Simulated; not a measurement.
CH2BFO and related structures: several calculations on one system

Part 1: Relaxation

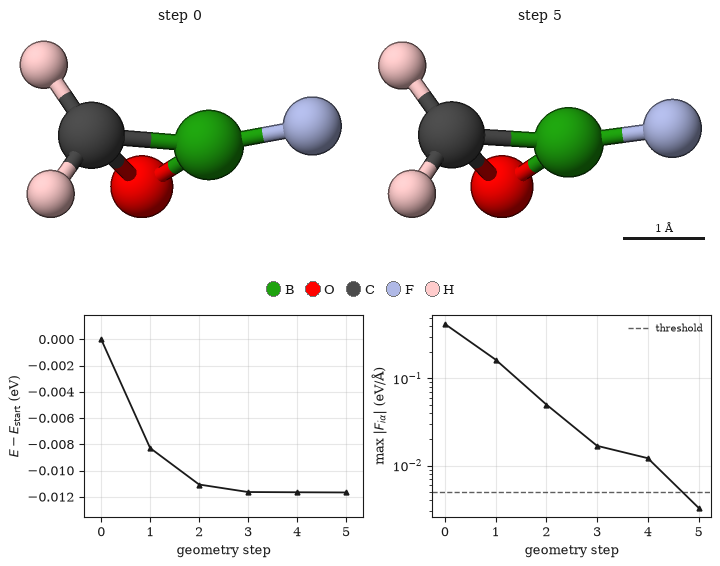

First and last geometry of a relaxation of CH2BFO, with the history of the run. The picture is a ball-and-stick view, seen at a tilt.

It is one of the separated products of a reaction.

All numbers below come from RKS PBE0-D4/def2-TZVP.

Input file:
```yaml
crystal:
  periodic: [false, false, false]
  atoms:
    - {symbol: B, position_ang: [-0.572241, -0.775298, 0.392633]}
    - {symbol: O, position_ang: [-1.261765, -0.266025, -0.622215]}
    - {symbol: C, position_ang: [-0.139442, -1.245838, -0.964505]}
    - {symbol: F, position_ang: [-0.637222, -0.768128, 1.699697]}
    - {symbol: H, position_ang: [0.670406, -0.770484, -1.509530]}
    - {symbol: H, position_ang: [-0.521207, -2.154061, -1.421904]}
basis:
  gaussian: {orbitals: def2-TZVP}
hamiltonian: {xc: pbe0, dispersion: d4}
relax: {f_tol: 0.005, max_steps: 200}
```

**Read the history and describe the run.**

It converged. B1 moves most after the best rigid fit: 0.039 Å. Largest moves by element: B 0.039 Å, F 0.035 Å, H 0.021 Å, C 0.005 Å, O 0.002 Å. Some distances before and after: B1–O2 1.328 → 1.324 Å. Over 5 geometry steps the energy falls by 0.012 eV. Largest force component: 0.42 eV/Å at the start, 0.0033 eV/Å at the end. The run took roughly 24 core-seconds on a shared host.

Part 2: Relaxation

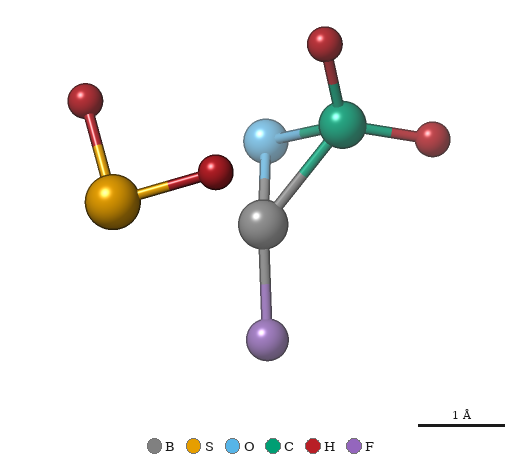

Starting structure of CH₄BFOS (started from a transition state, displaced along its imaginary mode). Style: ball-and-stick. Shown at a tilt.

All numbers below come from an electronic-structure code, RKS PBE0-D4/def2-TZVP.

Input
```yaml
crystal:
  periodic: [false, false, false]
  atoms:
    - {symbol: B, position_ang: [-0.147266, -0.499847, 0.615729]}
    - {symbol: S, position_ang: [0.783550, 1.500973, 1.030927]}
    - {symbol: O, position_ang: [-1.354199, -0.367911, -0.005469]}
    - {symbol: C, position_ang: [-0.185462, -0.681968, -0.875532]}
    - {symbol: H, position_ang: [1.030490, 0.707832, 0.075749]}
    - {symbol: F, position_ang: [0.241520, -1.173439, 1.717598]}
    - {symbol: H, position_ang: [-0.174734, 2.141020, 0.338230]}
    - {symbol: H, position_ang: [-0.037036, 0.074869, -1.654557]}
    - {symbol: H, position_ang: [-0.156963, -1.701529, -1.242674]}
basis:
  gaussian: {orbitals: def2-TZVP}
hamiltonian: {xc: pbe0, dispersion: d4}
relax: {f_tol: 0.005, max_steps: 200}
```

**What does the optimiser find from here?**

Over 69 accepted moves (80 points after the start) the energy falls by 66.6 kJ/mol. The largest force component goes from 2.5 to 0.0016 eV/Å. The line search rejected the trial steps at points 12, 14, 21, 22, 32, 42, 45, 46 and more of the run, counted from 0. The largest move after the best rigid fit is that of H5, 2.05 Å. By element the largest moves are H 2.05 Å, S 0.87 Å, C 0.54 Å, B 0.45 Å, O 0.32 Å, F 0.26 Å. Near-neighbour distances that change, for instance: B1–H5 1.771 → 3.191 Å, B1–S2 2.245 → 3.189 Å, S2–H5 1.266 → 1.342 Å, B1–F6 1.349 → 1.309 Å. Bond angles that change, for instance: C4–B1–F6 139.2° → 156.9°, B1–C4–H9 116.7° → 122.8°, B1–C4–H8 128.2° → 122.1°. Among other motions, torsion angles change about B1–O3 by about 40°. The run took roughly 12 core-minutes on a shared host.

History of the run:

```csv
step,"E − E(0), kJ/mol","largest force component, eV/Å",note
0,0.00,2.4750,
1,-30.01,0.6570,
2,-41.22,0.5796,
3,-49.82,0.6025,
4,-55.67,0.3503,
5,-57.08,0.6708,
6,-58.68,0.2457,
7,-59.18,0.2926,
8,-59.85,0.1660,
9,-61.36,0.3117,
10,-61.92,0.5054,
14,-63.45,0.4317,rejected
17,-64.17,0.0434,
21,-63.99,0.4012,rejected
25,-64.42,0.0659,
28,-64.57,0.0981,
32,-64.56,0.2460,rejected
36,-64.76,0.0366,
39,-64.81,0.0913,
43,-64.86,0.0182,
47,-64.90,0.0141,
51,-65.07,0.0545,
54,-65.10,0.2156,rejected
58,-65.30,0.0596,
62,-65.56,0.3097,
65,-65.89,0.0096,
69,-66.22,0.1493,
73,-66.52,0.0193,
76,-66.58,0.0339,
80,-66.60,0.0016,
```

The structure at the end:

```xyz
9

B    -0.2504   -0.9060    0.4462
S     1.0355    2.0111    0.3695
O    -1.2998   -0.5323   -0.2775
C    -0.1428   -1.1996   -1.0210
H    -0.2721    2.2775    0.2264
F     0.0702   -0.9719    1.7133
H     0.9461    1.9941    1.7080
H     0.3492   -0.5210   -1.7113
H    -0.4358   -2.1518   -1.4538
```

After the run, drawn alike:

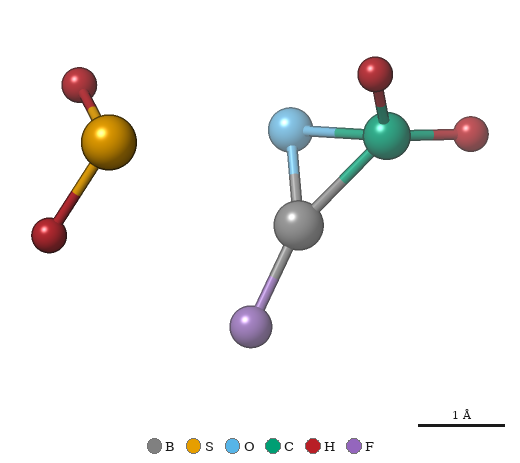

Part 3: Reaction

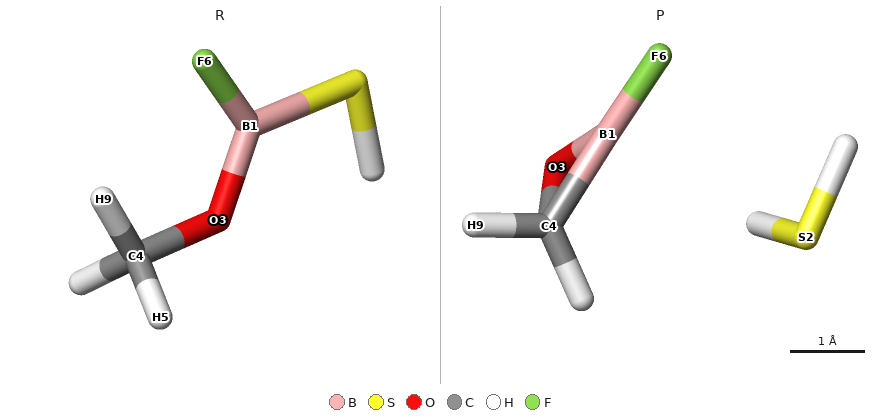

Reactant (R) and product (P) of one elementary step of CH₄BFOS. Style: stick. Shown at a tilt.

Stationary points at PBE0-D4/def2-TZVP, single-point energies with B2PLYP, PBE-QIDH, r2SCAN-D4 (def2-TZVPP where no basis is named). The energies are electronic, without zero-point or thermal terms, and both ends are the minima reached downhill from the saddle, with any fragments still in contact.

R:
```xyz
9

B    -0.0550    0.1841    1.0237
S    -0.1568    1.5825    2.1727
O     0.0018    0.3734   -0.3052
C     0.0820   -0.7025   -1.2259
H     0.9964   -0.5916   -1.8108
F    -0.0391   -1.0389    1.5571
H    -0.1422    2.5126    1.2056
H    -0.7769   -0.6501   -1.8967
H     0.0894   -1.6694   -0.7205
```

P:
```xyz
9

B    -0.2203   -0.9125    0.4490
S     0.9672    2.0458    0.3638
O    -1.2810   -0.5765   -0.2768
C    -0.1016   -1.2070   -1.0172
H    -0.3484    2.2678    0.2188
F     0.1011   -0.9634    1.7166
H     0.8771    2.0302    1.7023
H     0.3680   -0.5146   -1.7093
H    -0.3622   -2.1699   -1.4471
```

Predict the saddle point between them and the barrier.

Answer. Counted by bonded pieces, R holds CH₄BFOS and P holds CH₂BFO + H₂S. From R over the saddle to P, bonds form: B1–C4 (2.42 → 1.60 → 1.50 Å), S2–H5 (4.68 → 1.53 → 1.34 Å). Bonds break: B1–S2 (1.81 → 2.08 → 3.19 Å), C4–H5 (1.09 → 1.74 → 3.70 Å). The saddle has one imaginary mode, 902i cm⁻¹. With B2PLYP the barrier is 3.45 eV from R and 1.01 eV from P, and P lies 2.44 eV above R.

```
    level  barrier from R (eV)  barrier from P (eV)  P less R (eV)
   B2PLYP                 3.45                 1.01           2.44
 PBE-QIDH                 3.37                 0.81           2.56
r2SCAN-D4                 3.13                 0.67           2.45
```

Saddle geometry:

```xyz
9

B    -0.1279   -0.3638    0.7017
S     0.7412    1.4897    1.0790
O    -1.2995   -0.3496   -0.0166
C    -0.1630   -0.6228   -0.8776
H     0.9165    0.4560   -0.0408
F     0.2529   -1.1816    1.6916
H    -0.1764    2.1406    0.3453
H    -0.0603    0.0940   -1.6917
H    -0.0836   -1.6626   -1.1910
```

The saddle point in the same view, with dashed sticks for the bonds that form or break:

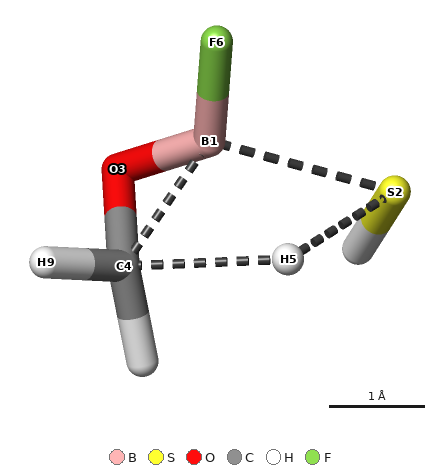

Part 4: Reaction

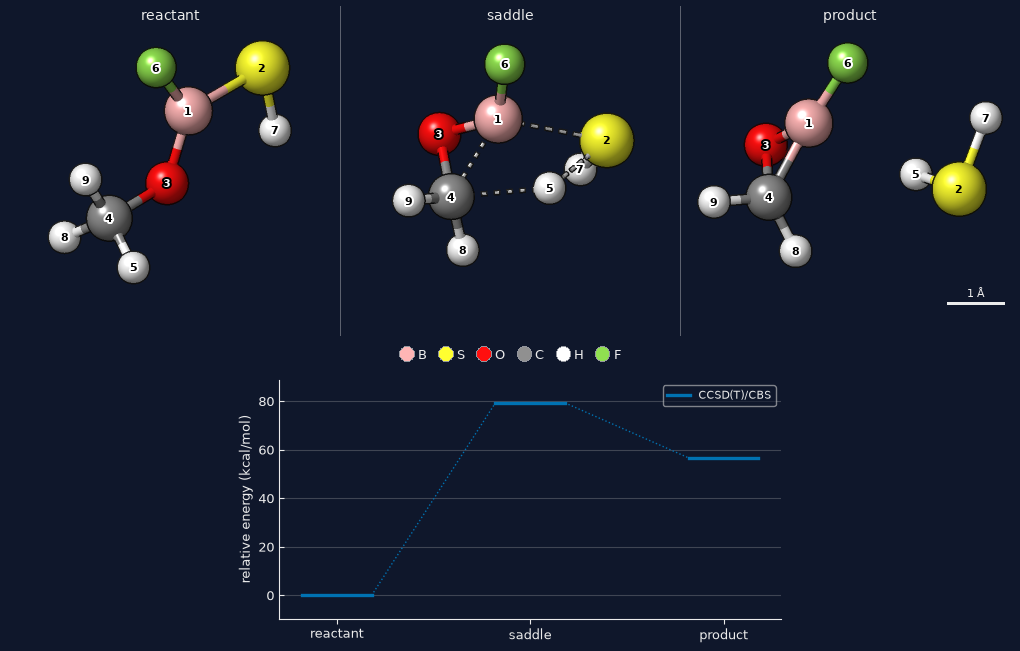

A reaction step of CH₄BFOS, with its energy diagram. Style: ball-and-stick. Shown at a tilt. Dashed sticks mark bonds that form or break.

Stationary points at PBE0-D4/def2-TZVP, single-point energies with CCSD(T)/CBS (def2-TZVPP where no basis is named). The energies are electronic, without zero-point or thermal terms, and both ends are the minima reached downhill from the saddle, with any fragments still in contact. CCSD(T)/CBS stands for a frozen-core estimate: MP2 correlation extrapolated from def2-TZVPP and def2-QZVPP, CCSD(T) minus MP2 from the smaller set.

Question: What happens, and what does it cost?

Answer: Counted by bonded pieces, the reactant holds CH₄BFOS and the product holds CH₂BFO + H₂S. From the reactant over the saddle to the product, bonds form: B1–C4 (2.42 → 1.60 → 1.50 Å), S2–H5 (4.68 → 1.53 → 1.34 Å). Bonds break: B1–S2 (1.81 → 2.08 → 3.19 Å), C4–H5 (1.09 → 1.74 → 3.70 Å). The saddle has one imaginary mode, 902i cm⁻¹. With CCSD(T)/CBS the barrier is 79.3 kcal/mol from the reactant and 22.7 kcal/mol from the product, and the product lies 56.6 kcal/mol above the reactant.
